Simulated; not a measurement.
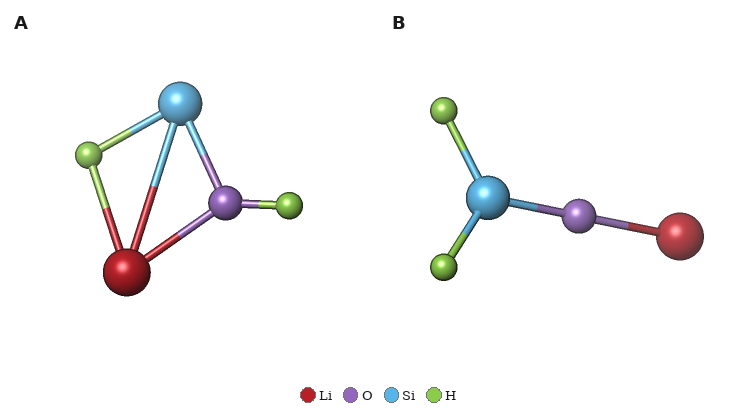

2 stationary structures of one formula. Charge +1, singlet. Geometries: PBE-D4/def2-SVP. Electronic energies: PBE-D4/def2-SVP, without zero-point energy. No frequency run is at hand to confirm each as a minimum.

### Which structure is the most stable?

B is lowest (C2v); A lies 12.9 kcal/mol above it (Cs).

Cost: of two timed runs behind this (inputs of 5 atoms), the shorter needed 3.9 s of wall time and the longer 9 s, on 2 threads of Arm Neoverse V2. The hosts were shared, and the program was a development build.
